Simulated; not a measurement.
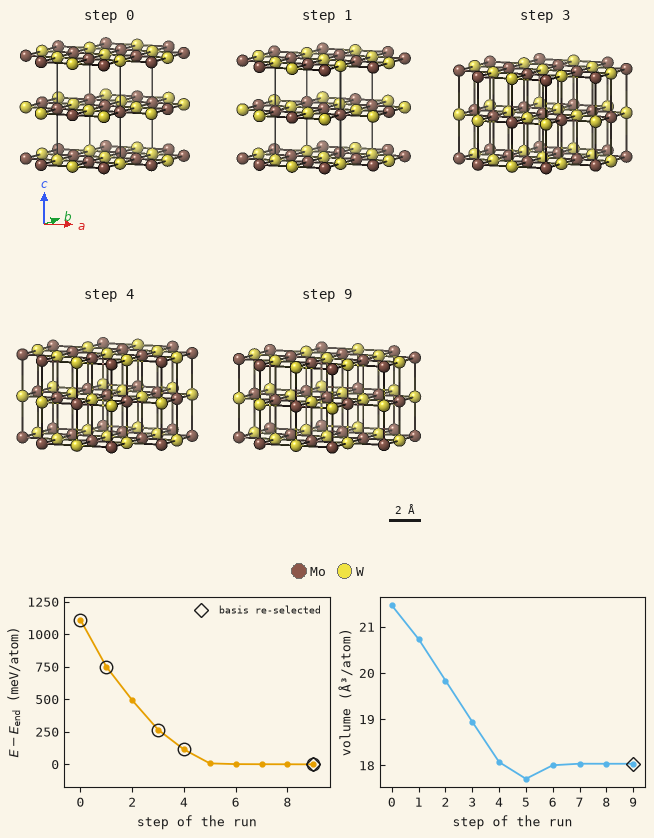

Frames of a relaxation of crystalline MoW (a generated structure, set up in Fmmm) (coarse preliminary run), marked on the history of the run. A ball-and-stick model of the conventional cell (4 times the calculation's cell), seen slightly off an axis. Lengths and directions refer to the drawn axes.

Level of theory: DFT PBE, scalar-relativistic, plane waves, PAW. (plane-wave cutoff 420 eV; k-point mesh 6 × 6 × 6; occupations gaussian; smearing width 0.1 eV; no spin polarisation; cell and atoms relaxed; force threshold 0.04 eV/Å; at most 70 steps)

### What happens along the run?

After 8 accepted moves (9 points after the start) the energy has fallen by 1112 meV per atom. All forces vanish by symmetry, so only the cell relaxes. Pressure: 1.40 GPa at the start and 0.09 GPa at the end. At 1 point the geometry stayed and the basis and grid were re-selected for the new cell (energy shift of 0.7 meV per atom at most each time). No atom moves by more than 0.005 Å relative to the cell. The volume changes by −16.0 %, with a 4.542 → 5.243 Å (+15.4 %), b 5.485 → 5.246 Å (−4.4 %), c 6.894 → 5.246 Å (−23.9 %). Among the contacts that change: Mo–W 3.447 → 2.623 Å, Mo–W 2.271 → 2.621 Å, Mo–W 2.742 → 2.623 Å. New bonds form, among them: Mo–W (3.45 → 2.62 Å). The space group (tolerance 0.01 Å) goes from Fmmm (No. 69) to Fm-3m (No. 225). Cost: 24 s on 1 thread of Arm Neoverse V1, on a shared host, peak memory 0.34 GiB. From step 0 to 1: volume −3.4 %, energy −361 meV per atom. From step 1 to 3: volume −8.6 %, energy −485 meV per atom. From step 3 to 4: volume −4.6 %, energy −152 meV per atom. From step 4 to 9: volume −0.2 %, energy −114 meV per atom.

| step | E − E(0), meV/atom | pressure, GPa | volume, Å³/atom | note |
| --- | --- | --- | --- | --- |
| 0 | 0.00 | 1.40 | 21.466 |  |
| 1 | -360.59 | -3.70 | 20.735 |  |
| 2 | -618.22 | -4.72 | 19.840 |  |
| 3 | -845.26 | -3.62 | 18.946 |  |
| 4 | -997.28 | 1.60 | 18.074 |  |
| 5 | -1104.17 | 3.98 | 17.711 |  |
| 6 | -1109.94 | 0.39 | 18.005 |  |
| 7 | -1110.64 | -0.03 | 18.038 |  |
| 8 | -1111.03 | -0.01 | 18.037 |  |
| 9 | -1111.70 | 0.09 | 18.037 | same geometry, new basis |
